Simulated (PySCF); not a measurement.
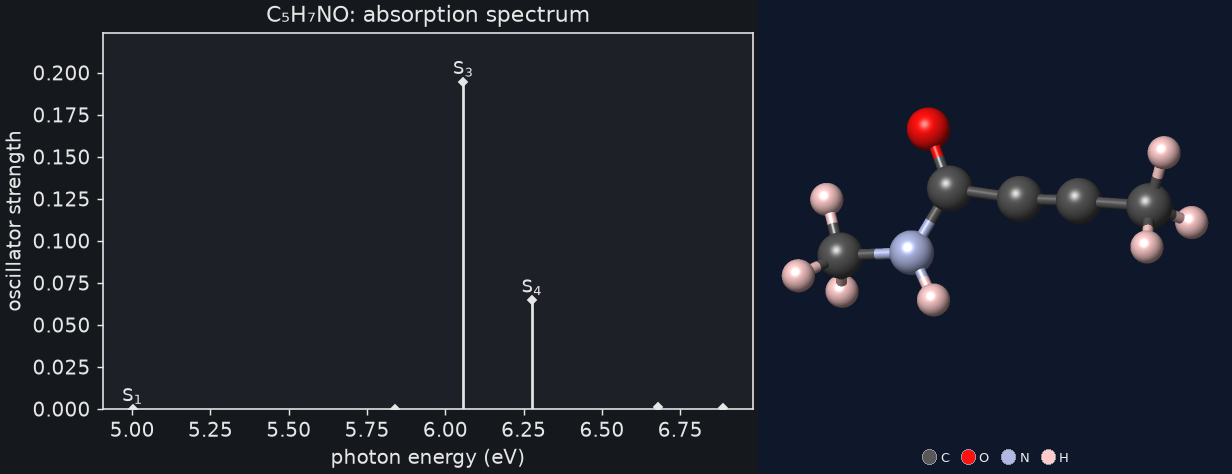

Computed absorption of C₅H₇NO, SMILES CC#CC(=O)NC. Vertical TDDFT excitations, PBE0/def2-SVPD in PySCF, at a GFN2-xTB geometry (no frequency check), gas phase. Only the first 6 singlet excitations are included.

Question: Where is the lowest singlet, and is it bright?

Answer: S1 lies at 5.00 eV (248 nm) with f = 0.000, mainly HOMO−1 → LUMO (98 %); it is dark or nearly so.

Question: List the transitions behind the spectrum.

Answer:
```tsv
state	E (eV)	λ (nm)	f	main character
S1	5.00	248	0.000	HOMO−1 → LUMO (98 %)
S2	5.84	212	0.000	HOMO−3 → LUMO (97 %)
S3	6.06	205	0.195	HOMO → LUMO (55 %)
S4	6.28	198	0.065	HOMO−2 → LUMO (41 %)
S5	6.68	186	0.001	HOMO → LUMO+1 (78 %)
S6	6.89	180	0.000	HOMO−2 → LUMO+3 (30 %)
```

Caveats: the tight-binding geometry is rougher than a DFT one and adds to the error; one conformer of a flexible molecule; core orbitals are frozen in the response.

Cost: the TDDFT PBE0/def2-SVPD run behind this (14 atoms in its input) took 29 s (wall time) on one thread of Arm Neoverse V2, with a peak memory of 0.77 GiB. The host was shared, so the time is rough.
